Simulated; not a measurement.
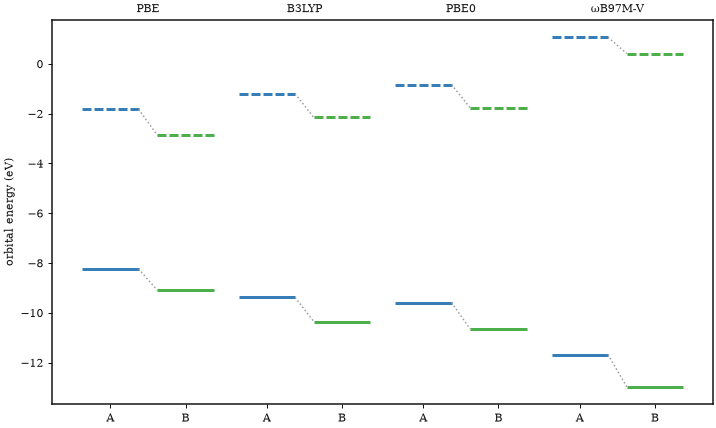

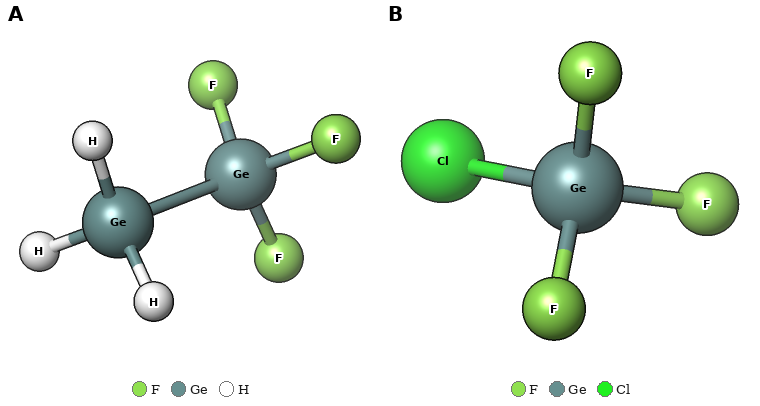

One change: A, Ge₂H₃F₃ (SMILES [F][Ge]([F])([F])[GeH3]), becomes B, GeClF₃ (SMILES [F][Ge]([F])([F])[Cl]). GeH₃ on Ge is replaced by Cl. HOMO (solid) and LUMO (dashed) computed in def2-TZVPP at PBE0-D4/def2-TZVP geometries, both minima by their frequencies, gas phase. Empty levels above zero depend strongly on the basis.

Question: What does the change do to HOMO and LUMO?

Answer: PBE: the HOMO falls by 0.86 eV, the LUMO falls by 1.04 eV, and the separation goes from 6.41 to 6.23 eV. B3LYP: the HOMO falls by 0.98 eV, the LUMO falls by 0.95 eV, and the separation goes from 8.18 to 8.20 eV. PBE0: the HOMO falls by 1.07 eV, the LUMO falls by 0.93 eV, and the separation goes from 8.76 to 8.89 eV. ωB97M-V: the HOMO falls by 1.29 eV, the LUMO falls by 0.65 eV, and the separation goes from 12.75 to 13.39 eV.

Question: Do the functionals agree on the effect?

Answer: They agree on the direction for both levels; the HOMO shift lies between −1.29 and −0.86 eV and the LUMO shift between −1.04 and −0.65 eV, while the separations themselves differ by up to 7.2 eV between functionals.
